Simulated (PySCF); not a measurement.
**C8H6N (SMILES C=C1[C]=C(CC#N)C=C1) (doublet): density, localisation and related maps**

Input file:

```
{"job": {"kind": "epr", "basis": "pcH-1"}, "charge": 0, "multiplicity": 2}
C     -2.811902     0.954608     0.161802
C     -1.600264     0.420847     0.011061
C     -0.457349     0.495658     0.898861
C      0.584687    -0.181504     0.419427
C      1.952703    -0.386462     0.987300
C      2.940722     0.175365     0.097150
N      3.706459     0.619958    -0.625146
C      0.156890    -0.740616    -0.881759
C     -1.117926    -0.391674    -1.119473
H     -3.579532     0.816510    -0.581320
H     -3.068647     1.541673     1.027326
H      2.161299    -1.456803     1.099088
H      2.038261     0.096371     1.964278
H      0.811111    -1.323568    -1.505992
H     -1.720924    -0.632374    -1.974517
```

Command:

```sh
OMP_NUM_THREADS=1 python probes_run.py task.json out
```

Geometry: GFN2-xTB.

Level of theory: PySCF, UKS B3LYP, pcH-1 on C H N, non-relativistic, mean-field spin-orbit, GIAO.

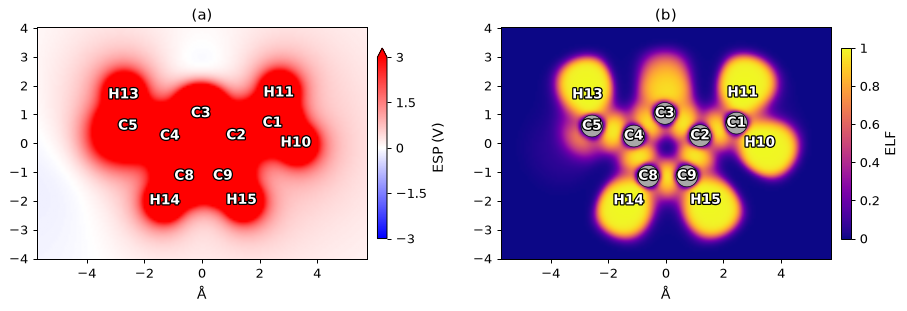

Figure 1. (a) electrostatic potential; (b) ELF on the plane of atoms C4, C8 and H14. Grey discs cover the atomic cores in the ELF map.

Question: Describe what can be read from this map.

Answer: The section cuts through C and H sites.
C–C (1.33 Å): the ELF peaks at about 0.90 between the atoms: a multiple bond.
C–H (1.07 Å): the ELF climbs to about 1 towards the hydrogen, as it does in any bond to H (a covalent bond by its length).
C–C (1.45 Å): the ELF peaks at about 0.95 between the atoms; localised, covalent bonding.
C–C (1.50 Å): the ELF peaks at about 0.95 between the atoms (a shared electron pair).
The ELF also peaks beside C3, away from the bonds: non-bonding electrons, paired or unpaired.
The potential has no marked negative region in this plane.

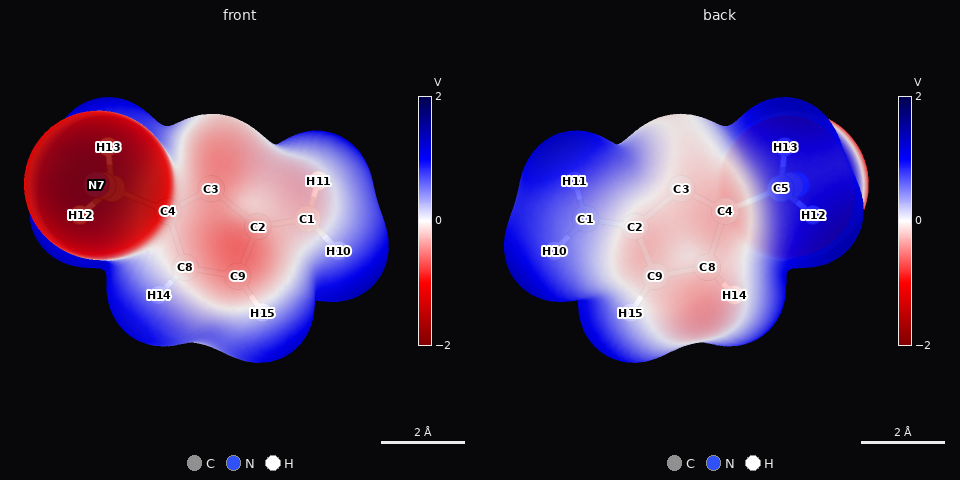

Figure 2. The molecular electrostatic potential painted on the density surface at 0.002 e/bohr³, seen from the front and from behind; the colour scale runs from red (negative) to blue (positive).

Question: Which sites attract a positive test charge, and which a negative one?

Answer: A positive charge is drawn to the negative regions and a negative charge to the positive ones. The most negative region (about −1.9 V, or −44 kcal/mol for a unit charge) lies over N7, the most positive (about +1.4 V, or +32 kcal/mol for a unit charge) over H10, H12 and H13. N7 is a likely acceptor of a hydrogen bond.

The PySCF run behind this (15 atoms in its input) needed 90 s of wall time on one thread of Arm Neoverse V1, with a peak memory of 1.1 GiB. The host was shared with other jobs, which can slow a run.
